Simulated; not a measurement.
**AlF3H3P (Al(PH3)F3): density, localisation and related maps**

```yaml
atoms:
  - { symbol: Al, position_ang: [-0.0045, 0.0101, -1.4009] }
  - { symbol: P, position_ang: [0.0029, -0.0061, 1.0969] }
  - { symbol: H, position_ang: [0.6907, 1.0329, 1.7693] }
  - { symbol: H, position_ang: [0.5680, -1.1281, 1.7501] }
  - { symbol: H, position_ang: [-1.2422, 0.0583, 1.7678] }
  - { symbol: F, position_ang: [1.6384, -0.0332, -1.6641] }
  - { symbol: F, position_ang: [-0.7883, 1.4562, -1.6551] }
  - { symbol: F, position_ang: [-0.8649, -1.3902, -1.6640] }
```

Geometry: r2SCAN-D4/def2-SVP.

All numbers below come from an electronic-structure code, RKS PBE0-D4/def2-TZVP.

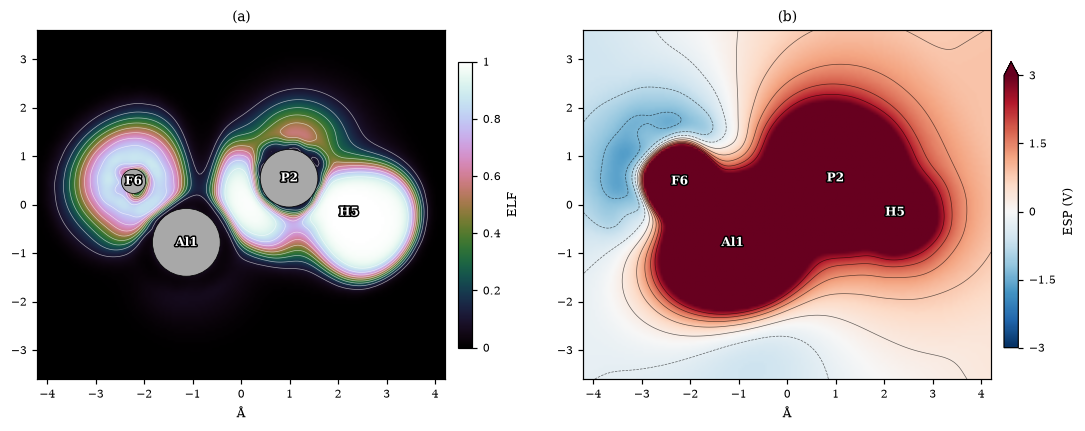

Figure 1. (a) ELF; (b) molecular electrostatic potential on the plane of atoms P2, Al1 and F6. Grey discs cover the atomic cores in the ELF map.

What does the map show?

The plane passes through Al, P, H and F nuclei.
Al–F (1.66 Å): the ELF peaks at about 0.85 in the valence shell of F, 0.6 Å from its nucleus, and is about 0.30 at the midpoint.
Al–P (2.50 Å): the ELF peaks at about 1 between the atoms: a covalent bond.
P–H (1.42 Å): the ELF climbs to about 1 towards the hydrogen, as it does in any bond to H.
The ELF also peaks beside F6, away from the bonds: lone-pair regions.
In this plane, outside the dense part of the molecule, the potential is most negative (−1.7 V) near F6.

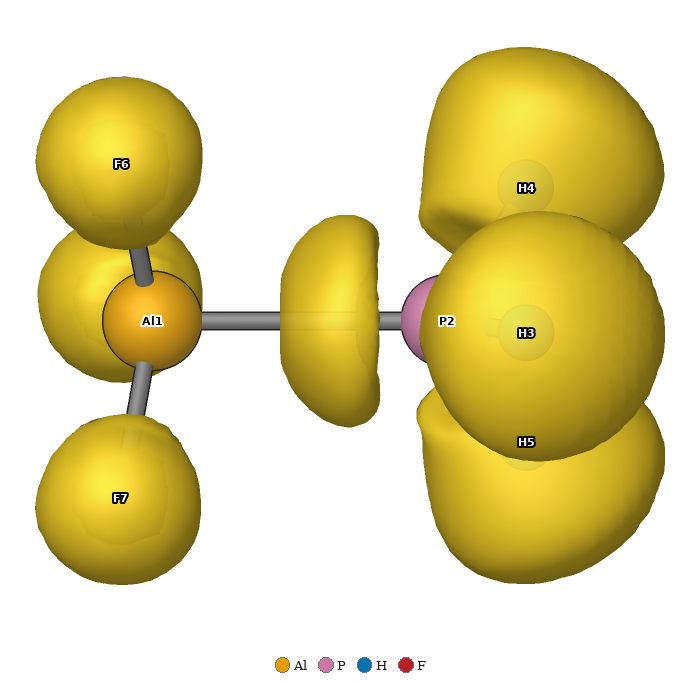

Figure 2. Isosurface of the ELF at 0.8 (yellow), seen from one side. Only the valence region is drawn (cores and ρ < 0.01 e/Å³ removed).

Identify the bonds, lone pairs and shells in this picture.

At this value the surface marks out one region between bonded Al–P atoms (shared pairs), three regions around hydrogen nuclei and three regions wrapped around F (the valence shell of each).

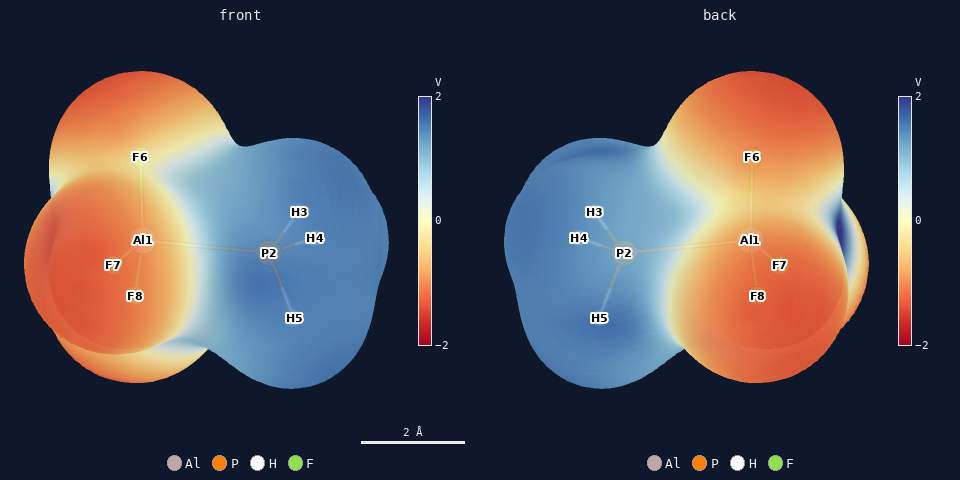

Figure 3. The molecular electrostatic potential painted on the density surface at 0.001 e/bohr³, seen from the front and from behind; red is negative and blue positive.

Which sites attract a positive test charge, and which a negative one?

A positive charge is drawn to the negative regions and a negative charge to the positive ones. The most negative region (about −1.3 V) lies over F6, F7 and F8, the most positive (about +1.8 V) over Al1.

The PBE0-D4/def2-TZVP single point behind this (8 atoms in its input) took 1.8 s on 4 threads of Arm Neoverse V2. The command was `dft run in.yaml --threads 4 --pin off --events-out ev --progress --plain --max-ram 3916MiB`. The host was shared, so the time is rough. The program was a development build.
